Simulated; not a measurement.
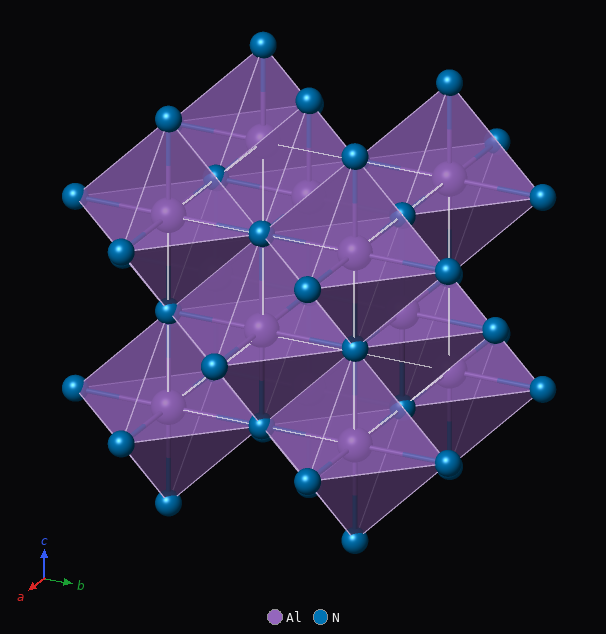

View from a general direction, drawn as a polyhedral model. Thin lines show the conventional unit cell, with boundary atoms drawn in all their periodic places. A few atoms beyond the faces are included.

AlN, space group Fm-3m (No. 225), a = 4.04 Å, b = 4.04 Å, c = 4.04 Å, α = 90.00°, β = 90.00°, γ = 90.00°.

Theory: DFT, r2SCAN, plane waves, PAW. Numerical settings: a kinetic-energy cutoff of 500 eV, k-points about 0.27 Å⁻¹ apart, no spin polarisation.

Metal or not?

Answer. An insulator at this level, with a gap of 5.52 eV, indirect; the smallest direct gap is 6.53 eV.

State the electronic part of the dielectric constant.

Answer. ε∞ averages 4.7.

Its origin is a structure type filled with these elements by a generator (whether the compound takes this form wasn't checked). Earlier steps of the study may have refined or changed the cell and positions. The program was used for an electronic-structure calculation on it.

The run behind this (2 atoms in its input) needed 16 s on 2 threads of AMD EPYC 7R13 (Zen 3), with a peak memory of 0.69 GiB. The host was shared, so the time is rough. The program was a development build.
